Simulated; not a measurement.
# Zr2CF2 MXene monolayer in a perpendicular field

What dipole does a perpendicular field induce in the Zr2CF2 MXene monolayer? A positive field points along +c.

Calculated with an electronic-structure code; plane-wave DFT, PBE-D3(BJ), built-in PAW, in the first sound run; inputs show where later runs differ.

## 1. The starting structure

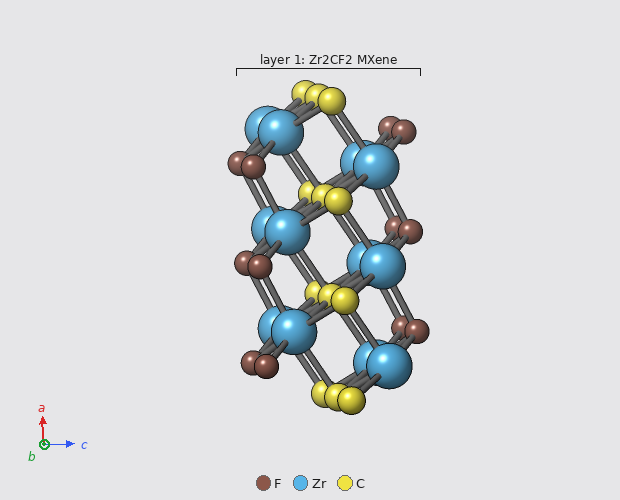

Start, viewed from the side, with the c axis across the page; fluorine brown, zirconium blue, carbon yellow. 3×2×1 cells are drawn. Some periodic images of atoms are drawn too.

The cell holds 5 atoms: 2 F, 2 Zr and 1 C. Its edges and angles: a = 3.289 Å, b = 3.289 Å, c = 40.191 Å, α = 90.0°, β = 90.0°, γ = 120.0°. Vacuum lies along c.

## 2. Relaxing the slab

The starting cell is a guess, so the in-plane lattice and the atoms are relaxed first, with the slab cut off from its images along the normal.

Contents of input.yaml:

```yaml
crystal:
  lattice:
    - [3.289, 0.0, 0.0]
    - [-1.6445, 2.848357553, 0.0]
    - [0.0, 0.0, 40.1906824045]
  atoms:
    - { symbol: F, position: [0.3333333333, 0.6666666667, 0.4428887228] }
    - { symbol: Zr, position: [0.6666666667, 0.3333333333, 0.4677101334] }
    - { symbol: C, position: [0.0, 0.0, 0.5] }
    - { symbol: Zr, position: [0.3333333333, 0.6666666667, 0.5322898666] }
    - { symbol: F, position: [0.6666666667, 0.3333333333, 0.5571112772] }
  periodic: [true, true, false]
kpoints:
  mp_grid: { grid: [12, 12, 1] }
hamiltonian:
  xc: pbe
  dispersion: d3bj
scf:
  occupations: { method: fermi_dirac, width: 0.05 }
  convergence: { dr2_threshold: 1.0e-09 }
relax:
  f_tol: 0.004
  max_steps: 90
  cell: {}
output:
  write_potential: true
  write_density: true
  volumetric_format: npy
```

On the command line:

```bash
> dft run input.yaml --threads 4 --pin off --max-ram 6144MiB --backend cpu --events-out ev --progress --plain --runs-dir out
```

Numbers of over 12 decimals in the logs are rounded to 6 here.

What it wrote:

```text
Warning: relax.cell: scf.convergence.dr2_threshold = 1e-9 eV is looser than the 2.34865266811e-10 eV advised for a relaxation that steers and ends on the stress (1e-10 eV for each atom of the cell: 5, times the square of relax.cell.stress_2d_tol = 0.05 N/m over 14.6 Å (the atoms' height at the walk's start and 5 Å past either face), 3.427e-2 GPa, over a crystal's default 0.05). What an SCF threshold leaves in a stress goes as its square root, and in the free energy as the threshold itself, and one threshold admits the most on a small cell: [figures from the program's tests cut] Set scf.convergence.dr2_threshold to 2.34865266811e-10 eV or tighter. [rest of the remark cut]
Engine: dft, x86_64-unknown-linux-gnu
Pseudopotentials: kind: paw
Pseudopotential: F, paw, valence charge 7, recommended cutoff 420 eV (normal), F.paw
Pseudopotential: Zr, paw, valence charge 12, recommended cutoff 420 eV (normal), Zr.paw
Pseudopotential: C, paw, valence charge 4, recommended cutoff 420 eV (normal), C.paw
Functional definition: PBE
  parameter kappa = 0.804
  parameter beta = 0.066725
  exchange = pbe_x(kappa = kappa, mu = beta*pi^2/3)
  correlation = pbe_c(beta = beta)
Crystal: 5 atoms, lattice volume = 376.516 Å³
Basis set: ecut = 420 eV, 7479 PW (Γ), exchange–correlation on 48×48×540 points (8 copies of the dense FFT grid, shifted against one another)
Bands: 26, of which v1, the nominal top of the filled ones, is band 21 counted from 1 (20 counted from 0)
Symmetry: 12 space group operations
Space group: P-3m1 (ITA 164), of the structure as read, at distance tolerance 7.2e-5 Å
k-points: 19 of 144
Non-local potential: F, projectors of the file, l = 0: 2, l = 1: 2, l = 2: 1
Non-local potential: Zr, projectors of the file, l = 0: 3, l = 1: 2, l = 2: 2, l = 3: 2
Non-local potential: C, projectors of the file, l = 0: 2, l = 1: 2, l = 2: 1
PAW form: soft (Blöchl's): semilocal exchange-correlation on the pseudo side does not see the compensation charge
PAW one-centre angular grid: F, 110 points (default); XC on 64 Gauss nodes
PAW one-centre angular grid: Zr, 590 points (default); XC on 64 Gauss nodes
PAW one-centre angular grid: C, 110 points (default); XC on 64 Gauss nodes
Initial density: superposition of atomic densities (neutral atoms: chi_scale 0, normalization atom), corrected by the library's trained network
Initial wavefunctions: pseudopotential atomic-orbital guess
Functional: x = pbe(κ = 0.804, μ = 0.219515), c = pbe(β = 0.066725)
SCF iter   1: F=—  HF=-10240.911794 eV  |F-HF|=—  |Δ(HF+E_count)|=         —  Δρ=2.94e-3  dr2=5.77e-2  ethr=1.77e-3  ⟨swp⟩=11.4  Hψ=3471  notcnv=0
preconditioner: auto → LDOS  [metal: Δε(μ)=0.102 eV  Ē_g=8.892 eV  σ=0.050 eV  W_gap=0.46  n_scr=24 (ndim 8)  ℏωp=9.0 eV  f_vac=0.810  D(μ)=1.17/eV (n_scr^D=8)  β→1.0]
SCF iter   2: F=—  HF=-10240.911620 eV  |F-HF|=—  |Δ(HF+E_count)|=   1.74e-4  Δρ=3.18e-3  dr2=3.30e-2  ethr=1.37e-4  ⟨swp⟩=5.1  Hψ=1461  notcnv=0  defer=4
SCF iter   3: F=—  HF=-10240.902175 eV  |F-HF|=—  |Δ(HF+E_count)|=   9.44e-3  Δρ=7.80e-4  dr2=1.98e-3  ethr=7.86e-5  ⟨swp⟩=3.7  Hψ=1117  notcnv=0  defer=5
SCF iter   4: F=—  HF=-10240.901689 eV  |F-HF|=—  |Δ(HF+E_count)|=   4.86e-4  Δρ=1.21e-4  dr2=1.22e-4  ethr=4.73e-6  ⟨swp⟩=3.5  Hψ=1053  notcnv=0  defer=4
SCF iter   5: F=—  HF=-10240.901681 eV  |F-HF|=—  |Δ(HF+E_count)|=   8.02e-6  Δρ=6.13e-5  dr2=1.75e-5  ethr=2.91e-7  ⟨swp⟩=3.4  Hψ=1113  notcnv=0  defer=4
SCF iter   6: F=—  HF=-10240.901560 eV  |F-HF|=—  |Δ(HF+E_count)|=   1.21e-4  Δρ=1.53e-5  dr2=5.53e-7  ethr=4.17e-8  ⟨swp⟩=3.1  Hψ=922  notcnv=0  defer=4
SCF iter   7: F=—  HF=-10240.901447 eV  |F-HF|=—  |Δ(HF+E_count)|=   1.14e-4  Δρ=4.62e-6  dr2=5.19e-8  ethr=1.32e-9  ⟨swp⟩=3.4  Hψ=1160  notcnv=0  defer=4
SCF iter   8: F=—  HF=-10240.901447 eV  |F-HF|=—  |Δ(HF+E_count)|=   2.32e-7  Δρ=7.55e-7  dr2=1.61e-9  ethr=1.23e-10  ⟨swp⟩=4.0  Hψ=1172  notcnv=0  defer=4
SCF iter   9: F=-10240.901447 eV  HF=-10240.901447 eV  |F-HF|=1.40e-9  |Δ(HF+E_count)|=   8.37e-9  Δρ=1.77e-7  dr2=8.39e-11  ethr=2.38e-12  ⟨swp⟩=12.2  Hψ=4019  notcnv=0
SCF 1 converged in 9 iterations: F = -10240.901447 eV  dr2 = 8.39e-11
  greatest PAW one-centre occupation: 0.996 electrons in one spin orbital (limit 2), on the Zr atom at site 3 (counted from 0), in its partial waves of l = 0
relax step   1: F+E_penalty+E_count = -10240.90144691 eV  Δ(F+E_penalty+E_count) = +0.000e0 eV  max|allowed force component| = 4.212e0 eV/Å  Δτ_max = 0.0000 Å  P = +8.929 N/m  Ω = 376.516 Å³  fix = [c, alpha, beta]  reactions: c +0.000 N/m  (9 SCF iters, accepted)
Crystal: 5 atoms, lattice volume = 373.685 Å³
Basis set: ecut = 420 eV, 7443 PW (Γ), exchange–correlation on 48×48×540 points (8 copies of the dense FFT grid, shifted against one another)
Initial density: handed on by an earlier stage of this run
Initial wavefunctions: those handed on with the density
iter 1 solved again at ethr=1.84e-3 eV; its pass at ethr=3.10e-3 eV (dr2=7.73e-1 eV) is discarded
SCF iter   1: F=—  HF=-10242.228760 eV  |F-HF|=—  |Δ(HF+E_count)|=         —  Δρ=1.10e-2  dr2=7.78e-1  ethr=1.84e-3  ⟨swp⟩=1.6  Hψ=4069  notcnv=0
preconditioner: auto → LDOS  [metal: Δε(μ)=0.089 eV  Ē_g=8.726 eV  σ=0.050 eV  W_gap=0.36  n_scr=24 (ndim 8)  ℏωp=9.0 eV  f_vac=0.816  D(μ)=1.30/eV (n_scr^D=10)  β→1.0]
SCF iter   2: F=—  HF=-10242.028923 eV  |F-HF|=—  |Δ(HF+E_count)|=   2.00e-1  Δρ=7.72e-3  dr2=2.79e-1  ethr=1.84e-3  ⟨swp⟩=5.6  Hψ=1603  notcnv=0  defer=3
SCF iter   3: F=—  HF=-10241.940866 eV  |F-HF|=—  |Δ(HF+E_count)|=   8.81e-2  Δρ=1.78e-3  dr2=1.42e-2  ethr=6.64e-4  ⟨swp⟩=3.7  Hψ=1149  notcnv=0  defer=6
SCF iter   4: F=—  HF=-10241.939256 eV  |F-HF|=—  |Δ(HF+E_count)|=   1.61e-3  Δρ=5.07e-4  dr2=7.80e-4  ethr=3.39e-5  ⟨swp⟩=2.9  Hψ=1017  notcnv=0  defer=6
SCF iter   5: F=—  HF=-10241.939461 eV  |F-HF|=—  |Δ(HF+E_count)|=   2.05e-4  Δρ=1.42e-4  dr2=5.85e-5  ethr=1.86e-6  ⟨swp⟩=3.6  Hψ=1162  notcnv=0  defer=6
SCF iter   6: F=—  HF=-10241.939500 eV  |F-HF|=—  |Δ(HF+E_count)|=   3.92e-5  Δρ=8.79e-5  dr2=1.71e-5  ethr=1.39e-7  ⟨swp⟩=3.5  Hψ=1124  notcnv=0  defer=6
SCF iter   7: F=—  HF=-10241.939499 eV  |F-HF|=—  |Δ(HF+E_count)|=   1.44e-6  Δρ=1.30e-5  dr2=4.09e-7  ethr=4.08e-8  ⟨swp⟩=3.1  Hψ=971  notcnv=0  defer=6
SCF iter   8: F=—  HF=-10241.939387 eV  |F-HF|=—  |Δ(HF+E_count)|=   1.11e-4  Δρ=2.83e-6  dr2=2.62e-8  ethr=9.74e-10  ⟨swp⟩=3.7  Hψ=1195  notcnv=0  defer=6
SCF iter   9: F=—  HF=-10241.939387 eV  |F-HF|=—  |Δ(HF+E_count)|=   8.20e-8  Δρ=9.53e-7  dr2=2.95e-9  ethr=6.23e-11  ⟨swp⟩=3.5  Hψ=1212  notcnv=0  defer=6
[...]
SCF iter   2: F=—  HF=-10242.020671 eV  |F-HF|=—  |Δ(HF+E_count)|=   3.25e-2  Δρ=4.90e-3  dr2=1.05e-1  ethr=6.67e-4  ⟨swp⟩=4.5  Hψ=1176  notcnv=0  defer=1
SCF iter   3: F=—  HF=-10241.998492 eV  |F-HF|=—  |Δ(HF+E_count)|=   2.22e-2  Δρ=1.43e-3  dr2=9.41e-3  ethr=2.51e-4  ⟨swp⟩=3.5  Hψ=1152  notcnv=0  defer=7
SCF iter   4: F=—  HF=-10241.996989 eV  |F-HF|=—  |Δ(HF+E_count)|=   1.50e-3  Δρ=2.78e-4  dr2=2.07e-4  ethr=2.24e-5  ⟨swp⟩=2.9  Hψ=963  notcnv=0  defer=7
SCF iter   5: F=—  HF=-10241.997139 eV  |F-HF|=—  |Δ(HF+E_count)|=   1.50e-4  Δρ=9.51e-5  dr2=2.19e-5  ethr=4.92e-7  ⟨swp⟩=3.9  Hψ=1191  notcnv=0  defer=7
SCF iter   6: F=—  HF=-10241.997282 eV  |F-HF|=—  |Δ(HF+E_count)|=   1.43e-4  Δρ=2.96e-5  dr2=2.62e-6  ethr=5.22e-8  ⟨swp⟩=3.1  Hψ=1064  notcnv=0  defer=7
SCF iter   7: F=—  HF=-10241.997170 eV  |F-HF|=—  |Δ(HF+E_count)|=   1.12e-4  Δρ=8.72e-6  dr2=1.67e-7  ethr=6.23e-9  ⟨swp⟩=3.5  Hψ=1167  notcnv=0  defer=7
SCF iter   8: F=—  HF=-10241.997170 eV  |F-HF|=—  |Δ(HF+E_count)|=   2.53e-7  Δρ=2.19e-6  dr2=1.00e-8  ethr=3.98e-10  ⟨swp⟩=3.2  Hψ=1095  notcnv=0  defer=7
SCF iter   9: F=—  HF=-10241.997170 eV  |F-HF|=—  |Δ(HF+E_count)|=   1.18e-7  Δρ=9.46e-7  dr2=2.77e-9  ethr=2.38e-12  ⟨swp⟩=13.5  Hψ=4633  notcnv=0
SCF iter  10: F=-10241.997170 eV  HF=-10241.997170 eV  |F-HF|=1.05e-8  |Δ(HF+E_count)|=   2.21e-8  Δρ=2.23e-7  dr2=1.22e-10  ethr=2.38e-12  ⟨swp⟩=12.0  Hψ=4010  notcnv=0
SCF 3 converged in 10 iterations: F = -10241.997170 eV  dr2 = 1.22e-10
relax step   3: F+E_penalty+E_count = -10241.99716994 eV  Δ(F+E_penalty+E_count) = -5.778e-2 eV  max|allowed force component| = 3.885e-1 eV/Å  Δτ_max = 0.1979 Å  P = +1.459 N/m  Ω = 361.724 Å³  energy of the carried Pulay correction = +6.771e-3 eV  fix = [c, alpha, beta]  reactions: c +0.000 N/m  (10 SCF iters, accepted)
[...]
relax step   4: F+E_penalty+E_count = -10242.07744183 eV  Δ(F+E_penalty+E_count) = -8.027e-2 eV  max|allowed force component| = 3.141e-1 eV/Å  Δτ_max = 0.1077 Å  P = +0.493 N/m  Ω = 372.301 Å³  energy of the carried Pulay correction = +1.902e-3 eV  fix = [c, alpha, beta]  reactions: c +0.000 N/m  (9 SCF iters, accepted)
[...]
relax step   5: F+E_penalty+E_count = -10242.07993618 eV  Δ(F+E_penalty+E_count) = -2.494e-3 eV  max|allowed force component| = 7.975e-2 eV/Å  Δτ_max = 0.0185 Å  P = -0.406 N/m  Ω = 376.163 Å³  energy of the carried Pulay correction = +1.586e-4 eV  fix = [c, alpha, beta]  reactions: c -0.000 N/m  (7 SCF iters, accepted)
[...]
relax step   6: F+E_penalty+E_count = -10242.08117217 eV  Δ(F+E_penalty+E_count) = -1.236e-3 eV  max|allowed force component| = 1.501e-3 eV/Å  Δτ_max = 0.0037 Å  P = -0.020 N/m  Ω = 374.890 Å³  energy of the carried Pulay correction = +7.312e-4 eV  fix = [c, alpha, beta]  reactions: c -0.000 N/m  (7 SCF iters, accepted)
Initial wavefunctions: pseudopotential atomic-orbital guess (no wavefunctions were taken with the density)
iter 1 solved again at ethr=2.40e-8 eV; its pass at ethr=3.10e-3 eV (dr2=1.01e-5 eV) is discarded
SCF iter   1: F=—  HF=-10242.080555 eV  |F-HF|=—  |Δ(HF+E_count)|=         —  Δρ=1.51e-5  dr2=1.28e-7  ethr=2.40e-8  ⟨swp⟩=7.8  Hψ=6003  notcnv=0
preconditioner: auto → LDOS  [metal: Δε(μ)=0.060 eV  Ē_g=8.297 eV  σ=0.050 eV  W_gap=0.28  n_scr=24 (ndim 8)  ℏωp=9.0 eV  f_vac=0.807  D(μ)=1.40/eV (n_scr^D=10)  β→1.0]
SCF iter   2: F=—  HF=-10242.080443 eV  |F-HF|=—  |Δ(HF+E_count)|=   1.11e-4  Δρ=8.80e-6  dr2=1.54e-7  ethr=3.04e-10  ⟨swp⟩=3.8  Hψ=1317  notcnv=0
SCF iter   3: F=—  HF=-10242.080443 eV  |F-HF|=—  |Δ(HF+E_count)|=   4.16e-8  Δρ=1.87e-6  dr2=7.12e-9  ethr=3.04e-10  ⟨swp⟩=2.7  Hψ=881  notcnv=0
SCF iter   4: F=-10242.080443 eV  HF=-10242.080443 eV  |F-HF|=6.88e-10  |Δ(HF+E_count)|=   9.32e-9  Δρ=2.69e-7  dr2=2.10e-10  ethr=2.38e-12  ⟨swp⟩=14.6  Hψ=5201  notcnv=0
SCF 7 converged in 4 iterations: F = -10242.080443 eV  dr2 = 2.10e-10
relax step   7: F+E_penalty+E_count = -10242.08044323 eV  Δ(F+E_penalty+E_count) = +7.289e-4 eV  max|allowed force component| = 1.376e-3 eV/Å  Δτ_max = 0.0000 Å  P = -0.015 N/m  Ω = 374.890 Å³  fix = [c, alpha, beta]  reactions: c -0.000 N/m  stress off target by 1.55e-2 N/m on what of the cell is left free  SCF on the basis re-selected at this cell (its energy is not comparable with the rows above)  (4 SCF iters)
basis re-selected at this cell: Δ(F+E_penalty+E_count) = +7.289e-4 eV, ΔP = +0.004 N/m vs the last step (what re-selecting the basis moved, of the pressure what is left beyond the Pulay correction that the steps carried, after the strain that the cell walked since its last selection, with what the two solves' SCF thresholds leave and, on support functions, any second-order correction that the steps lacked; it is no m [...]
WARN: The output density's exchange-correlation potential varies sharply where the density is thin. Do not read a vacuum level from v_tot or v_xc, or from such a field of the output density. On a cell that repeats whose density bears no net charge and no dipole along the vacuum's axis use v_es (v_loc + v_h of the components); under efield.dipole_correction with no amplitude use v_es + v_field, which holds any externa [...]
SCF converged after 4 iterations
Free energy (F): -10242.080443 eV
Harris-Foulkes:  -10242.080443 eV  (|F-HF|=6.88e-10)
Internal energy: -10242.068787 eV  (E = F + TS)
E sigma→0 (E₀):  -10242.074615 eV
Entropy (-TS):   -0.011656 eV (-2.331 meV/atom)
Fermi energy:    -3.985407 eV
--- Per-component energies (eV) ---
  E_band       = -928.061964
  E_kinetic    = 1173.698064
  E_local      = -138643.583514  (includes V_loc(G=0)·N_el)
  E_nonlocal   = 330.953203
  E_hartree    = 68579.629173
  E_xc         = -534.620685
  E_vxc        = -650.833401  (∫ρ·V_xc dr)
  E_paw        = -6406.928120  (= ΣΔE_a)
  E_vpaw       = -297.558586  (= ΣTr[D̂ρ^β])
  E_aug_tail   = 0.004133  (compensation charges beyond the density's cutoff)
  E_ewald      = 65259.783722
  E_disp       = -1.004764  (pairwise vdW)
  E_smearing   = -0.011656  (= −TS)
  E_closure    = 0.000000  (closes the sum)
  Σ components = -10242.080443   (vs F -10242.080443, Δ=0.00e0)
--- Forces (eV/Å), atoms counted from 1 ---
  atom   1  F      0.00000000    -0.00000000    -0.00137606
  atom   2  Zr     0.00000000     0.00000000    -0.00110145
  atom   3  C      0.00000000     0.00000000     0.00000000
  atom   4  Zr    -0.00000000    -0.00000000     0.00110145
  atom   5  F     -0.00000000     0.00000000     0.00137606
  max |Σ_I F_I| component: 1.85e-17 eV/Å
--- 2D stress c σ (N/m, compression-positive) ---
       -0.015456       0.000000       0.000000
        0.000000      -0.015456      -0.000000
        0.000000      -0.000000      -0.000000
  P = ½ c Tr σ = -0.0155 N/m
--- Band table (eV; the first three rows and the last of 19) ---
  k-point 0: bands = [... 17 lower, -8.2962, -7.0603, -7.0603, -3.8001, -3.8001, -3.5880, -2.0822, -1.7140, ... 1 higher]
  k-point 1: bands = [... 17 lower, -8.2260, -7.2507, -7.0758, -4.0598, -3.6516, -3.5187, -1.9349, -1.8126, ... 1 higher]
  k-point 2: bands = [... 17 lower, -8.0640, -7.6421, -7.0999, -4.6252, -3.2816, -3.2269, -1.9724, -1.8813, ... 1 higher]
  k-point 18: bands = [... 17 lower, -8.0975, -8.0975, -7.3798, -3.5632, -2.7429, -2.7429, -1.3788, -0.8829, ... 1 higher]
  the weakly bound empty levels are not read free of the cell's end (no_gap_told)
--- Relaxed structure (6 steps of the walk, 6 accepted, 1 SCFs on fresh bases) ---
  F+E_penalty+E_count = -10242.08044323 eV   max|allowed force component| = 1.376e-3 eV/Å   (the final SCF, on the basis selected at the relaxed cell)
  cell:  # Å, volume = 374.8905 Å³
    - [3.281891, 0.0, 0]
    - [-1.640946, 2.842201, 0]
    - [0, 0, 40.1906824045]
  atoms:
    - { symbol: F, position: [0.333333, 0.666667, 0.436103] }
    - { symbol: Zr, position: [0.666667, 0.333333, 0.469332] }
    - { symbol: C, position: [0, 0, 0.5] }
    - { symbol: Zr, position: [0.333333, 0.666667, 0.530668] }
    - { symbol: F, position: [0.666667, 0.333333, 0.563897] }
```

Elapsed: 21 s, on 4 threads of AMD EPYC 9R14 (Zen 4), shared host; peak memory 0.88 GiB.

Step by step:

```
step  energy less that of the first step (eV)  largest force component (eV/Å)  volume (Å³)
   1                                   0.0000                          4.2122       376.52
   2                                  -1.0379                          1.8452       373.68
   3                                  -1.0957                          0.3885       361.72
   4                                  -1.1760                          0.3141       372.30
   5                                  -1.1785                          0.0798       376.16
   6                                  -1.1797                          0.0015       374.89
  7*                                  -1.1790                          0.0014       374.89
```

Relaxation steps marked * repeat the geometry before them on a plane-wave basis chosen anew for their cell, so energy and pressure can jump there.

Forces are held to the 12 operations that the run works with; a distortion that breaks them can't arise in this run.

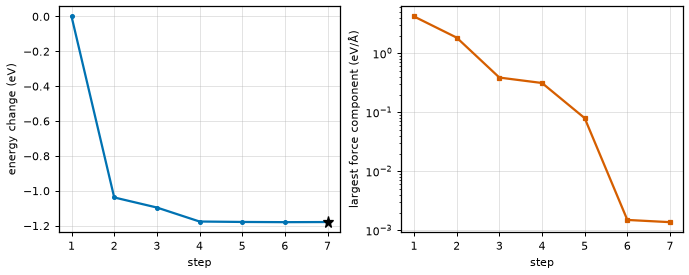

Energy and largest force along the relaxation. Stars mark steps on a basis chosen anew.

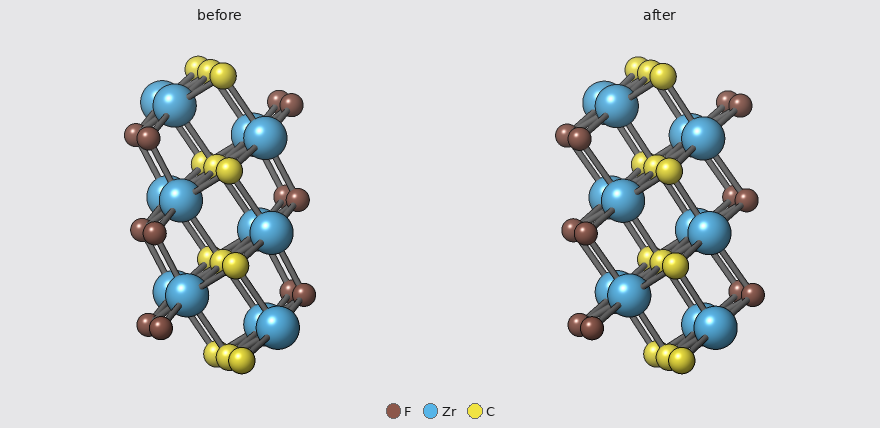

Before and after, at one scale.

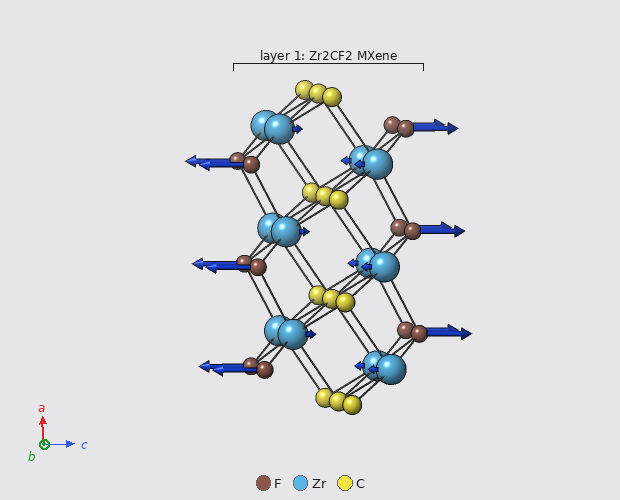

Displacements in the relaxation, exaggerated, measured against the changing cell; the longest in the cell stands for 0.27 Å. 3×2×1 cells are drawn. Some periodic images of atoms are drawn too.

```
cell as run  before  after  change
      a (Å)   3.289  3.282  -0.2 %
      b (Å)   3.289  3.282  -0.2 %
```

The atoms that moved most (Å, along periodic axes as changes of fractional coordinates times the final cell, across vacuum about the mean position):

```
atom     dx     dy      dz  length
  F5  0.000  0.000   0.273   0.273
  F1  0.000  0.000  -0.273   0.273
 Zr2  0.000  0.000   0.065   0.065
 Zr4  0.000  0.000  -0.065   0.065
```

Final coordinates:

```xyz
5
Lattice="3.2819 0.0000 0.0000 -1.6409 2.8422 0.0000 0.0000 0.0000 40.1907" Properties=species:S:1:pos:R:3
F     0.0000    1.8948   17.5273
Zr    1.6409    0.9474   18.8628
C     0.0000    0.0000   20.0953
Zr    0.0000    1.8948   21.3279
F     1.6409    0.9474   22.6634
```

Numbers from this step:

- energy at zero smearing: -10242.0746 eV

The lattice constant a goes from 3.289 to 3.282 Å.

(Continued in part 2 of 4.)

[Logs are printed without paths, hosts, clocks, repeated set-up lines and the standing remarks that a program may print on its own settings, such as how far it seeks lower states.]

[Hosts, paths, dates, database ids (printed as entryN), source tags and the programs' standing remarks are cut or masked in the printed files.]

[Maps of the electrostatic potential energy from the program leave out the sawtooth potential of an applied field or a dipole correction, so their vacuum need not be flat; planar profiles and work functions include it.]
